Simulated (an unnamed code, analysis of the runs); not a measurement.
# Scatterers in a linear Rh chain, part 5 of 5

Which defect blocks the current most, and in which spin?

unnamed code; DFT PBE, plane waves, PAW; relaxation of a chain's period (the session's first sound run).

So far, conductance of the junction (G₀): step 5 (the open system, 14 atoms, defect HH set into the chain) 0.845; step 7 (the open system, 12 atoms, defect one atom moved sideways, not relaxed) 3.18; step 9 (transmission between the leads, 12 atoms, defect abrupt collinear domain wall) 4.00.

**10. Conductance and thermopower from T(E), 12 atoms (continued)**

T(E) held rigid; rough near sharp steps of T(E). The thermopower at 300 K by shift of the leads' level:

```csv
shift of the leads' level (eV),thermopower at 300 K (μV/K)
-1.50,-0.115
-1.25,-20.4
-1.00,-7.90
-0.75,-0.0834
-0.50,0.0112
-0.25,5.76
0.00,0.532
0.25,0.00276
0.50,0.01000
0.75,0.0631
1.00,7.21
1.25,22.8
1.50,0.783
```

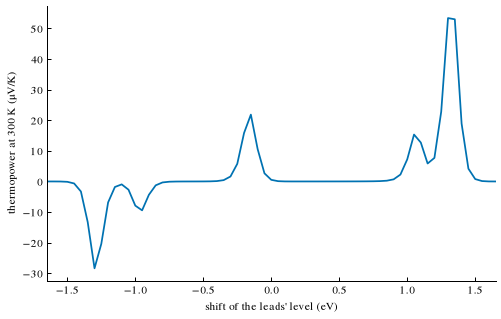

Thermopower at 300 K against shift of the leads' level.

The two levels move by half the bias each and T(E) is held rigid. Current from the zero-bias T(E) against bias:

```csv
bias (V),current from the zero-bias T(E) (μA)
0.000,0
0.100,31.0
0.200,62.3
0.300,94.7
0.400,130
0.500,168
0.600,206
0.700,245
0.800,283
0.900,322
1.000,361
1.100,400
1.200,438
1.300,477
1.400,516
1.500,554
1.600,593
1.700,632
1.800,670
1.900,708
2.000,744
```

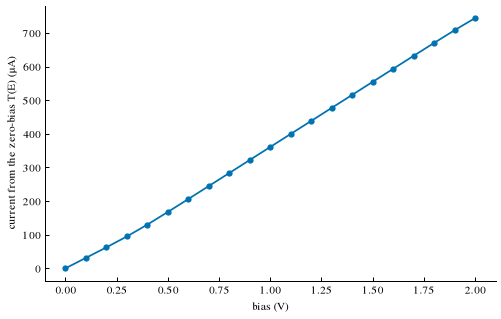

Current from the zero-bias T(E) against bias.

The thermopower is 0.532 μV/K. The Lorenz ratio is 1.01, where the Wiedemann-Franz law gives 1. Moving the level by up to 0.1 eV either way gives 0.015 to 11 μV/K.

**11. A repeat with changed settings**

This step: DFT PBE, plane waves, PAW; transmission of a junction in a chain; changed: output.transmission.kpoints = [[0, 0]], output.transmission.kmesh = [4, 4], scf.max_iter = 50 (unnamed code).

System of this step: linear Rh chain, HH set into the chain. The cell holds 14 atoms: 12 Rh and 2 H. Cell: a = 7.500 Å, b = 7.500 Å, c = 28.425 Å, α = 90.0°, β = 90.0°, γ = 90.0°. Regions: held atoms, 7 atoms (7 Rh); free atoms, 7 atoms (5 Rh and 2 H). Vacuum lies along a and b. The structure's axis is c.

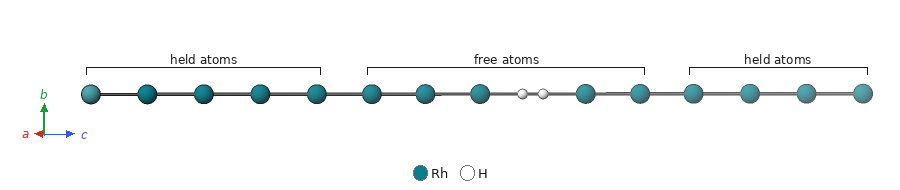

The cell of this step (rhodium blue, hydrogen white). Some periodic images of atoms are drawn too.

The input of the transmission run (HH set into the chain) is made doubtful on purpose. The ELF is not written this time.

input.yaml reads:

```yaml
crystal:
  lattice:
    - [7.5, 0.0, 0.0]
    - [0.0, 7.5, 0.0]
    - [0.0, 0.0, 28.4252922343]
  atoms:
    - { symbol: Rh, position: [0.5, 0.5, 0.0], spin: 0.27 }
    - { symbol: Rh, position: [0.5, 0.5, 0.078948154], spin: 0.27 }
    - { symbol: Rh, position: [0.5, 0.5, 0.157896308], spin: 0.27 }
    - { symbol: Rh, position: [0.5, 0.5, 0.236844462], spin: 0.27 }
    - { symbol: Rh, position: [0.5, 0.5, 0.3137254675], spin: 0.07 }
    - { symbol: Rh, position: [0.5, 0.5, 0.3885060217], spin: 0.13 }
    - { symbol: Rh, position: [0.5, 0.5, 0.4649437542], spin: 0.16 }
    - { symbol: Rh, position: [0.5, 0.5, 0.6125074862], spin: 0.1 }
    - { symbol: Rh, position: [0.5, 0.5, 0.6885569117], spin: 0.08 }
    - { symbol: Rh, position: [0.5, 0.5, 0.763155538], spin: 0.27 }
    - { symbol: Rh, position: [0.5, 0.5, 0.842103692], spin: 0.27 }
    - { symbol: Rh, position: [0.5, 0.5, 0.921051846], spin: 0.27 }
    - { symbol: H, position: [0.5, 0.5, 0.5241789133] }
    - { symbol: H, position: [0.5, 0.5, 0.5530220733] }
magnetization:
  spin_polarized: true
kpoints:
  mp_grid: { grid: [1, 1, 5] }
scf:
  occupations: { method: fermi_dirac, width: 0.05 }
  max_iter: 50
hamiltonian:
  xc: pbe
output:
  transmission:
    e_range: [-2, 2]
    de: 0.035
    kmesh: [4, 4]
    reduced_basis: true
    leads: [[11, 0]]
    kpoints: [[0, 0]]
  dos: { projected: true, e_range: [-4, 3] }
  write_potential: true
  write_density: true
  volumetric_format: npy
```

The run is started by

```bash
> dft run input.yaml --threads 4 --pin off --max-ram 8192MiB --backend cpu --events-out ev --progress --plain --runs-dir out
```

The log of the run:

```text
Error: inconsistent input (output.transmission.kmesh, output.transmission.kpoints): both name the wavevectors across the current: give one
```

The job ended after 0.05 s (4 threads of Intel Xeon Platinum 8375C at 2.90GHz (Ice Lake), shared host; peak memory 0.098 GiB).

The input was rejected at the start.

The program's message: “Error: inconsistent input (output.transmission.kmesh, output.transmission.kpoints): both name the wavevectors across the current: give one”

The change that led to it: output.transmission.kpoints = [[0, 0]] and output.transmission.kmesh = [4, 4].

**12. Summary of results**

```
conductance of the perfect wire                   : 4.74 G₀
conductance, HH set into the chain                : 0.845 G₀
thermopower, HH set into the chain                : -1.35 μV/K
conductance, one atom moved sideways, not relaxed : 3.18 G₀
thermopower, one atom moved sideways, not relaxed : 6.10 μV/K
conductance, abrupt collinear domain wall         : 4.00 G₀
thermopower, abrupt collinear domain wall         : 0.532 μV/K
```

**Reading.** The lowest conductance comes with HH set into the chain (0.845 G₀) and the highest with abrupt collinear domain wall (4.00 G₀). With HH set into the chain, 20 % of the conductance of that run's own lead (4.21 G₀) is left, but 18 % of the perfect wire's own run (4.74 G₀): the two leads differ, so the share is not well defined. With one atom moved sideways, not relaxed, 71 % of the conductance of that run's own lead (4.47 G₀) is left. A plain interpolation of the computed T(E) gives 3.25 G₀ for that run; the program's 3.18 G₀ comes from its own average, which also places band edges between the computed energies. With abrupt collinear domain wall, 85 % of the conductance of that run's own lead (4.73 G₀) is left. Transport is coherent and elastic here: the atoms are frozen, so scattering by vibrations plays no part. The free region is short: held atoms still bear up to 0.8 eV/Å after a relaxation, and in that cell it isn't centred on the defect. No search over magnetic orders was made; another may lie lower. In 2 runs the program finds the step of the lead's Hamiltonian too large, so longer leads may change the transmission. For the perfect chain only parallel moments were started; its antiparallel and spiral orders were not tested. Conductances of a perfect chain off the multiples of half a G0 come from band edges within the thermal window; the square box also splits pairs of bands that an isolated chain keeps degenerate, which moves such edges. The lead's cell of one atom keeps the chain straight and evenly spaced; a zigzag or dimerised form may lie lower.

[Logs are printed without paths, hosts, clocks, repeated set-up lines and the standing remarks that a program may print on its own settings, such as how far it seeks lower states.]

[Hosts, paths, dates, database ids (printed as entryN), source tags and the programs' standing remarks are cut or masked in the printed files.]
